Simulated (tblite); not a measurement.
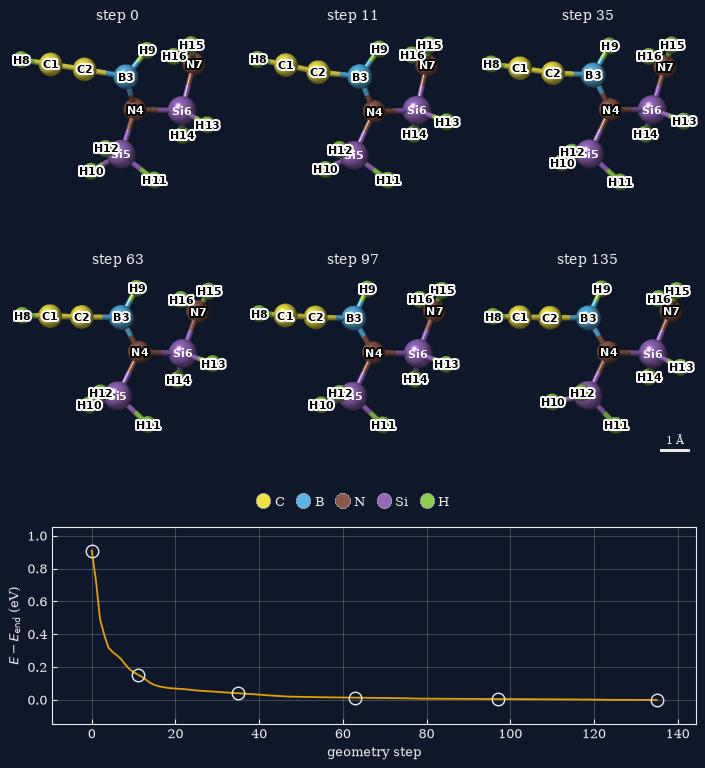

Frames of a relaxation of C2H9BN2Si2, marked on the history of the run. A ball-and-stick model, seen at a tilt.

Theory: tblite 0.8.0, GFN2-xTB geometry optimisation, gas phase. 

Describe the path.

H9 moves most after the best rigid fit: 1.01 Å. Largest moves by element: H 1.01 Å, B 0.53 Å, C 0.34 Å, N 0.30 Å, Si 0.16 Å. Among the contacts that change: B3–N4 1.513 → 1.411 Å, Si6–N7 1.777 → 1.719 Å, N4–Si5 1.807 → 1.757 Å, N7–H16 1.053 → 1.007 Å. Among the angles between lasting bonds that change: Si6–N7–H16 107.3° → 118.4°, B3–N4–Si5 110.2° → 119.4°, Si6–N7–H15 109.9° → 118.2°. Over 135 geometry steps the energy falls by 0.910 eV. The run took 1.6 s on 1 thread of Arm Neoverse N1 (shared host). From step 0 to 11: N4 moves most (0.37 Å), energy −0.755 eV. From step 11 to 35: H9 moves most (0.31 Å), energy −0.114 eV. From step 35 to 63: H8 moves most (0.37 Å), energy −0.027 eV. From step 63 to 97: H9 moves most (0.32 Å), energy −0.009 eV. From step 97 to 135: H10 moves most (0.30 Å), energy −0.005 eV.

```
step  E − E(0), eV
   0        0.0000
   1       -0.1809
   2       -0.4192
   3       -0.5136
   4       -0.5906
   5       -0.6178
   6       -0.6373
   7       -0.6605
   8       -0.6932
   9       -0.7214
  10       -0.7404
  17       -0.8315
  23       -0.8466
  30       -0.8604
  36       -0.8708
  43       -0.8830
  49       -0.8899
  56       -0.8937
  63       -0.8961
  69       -0.8973
  76       -0.9002
  82       -0.9026
  89       -0.9037
  96       -0.9046
 102       -0.9054
 109       -0.9058
 115       -0.9065
 122       -0.9084
 128       -0.9093
 135       -0.9097
```
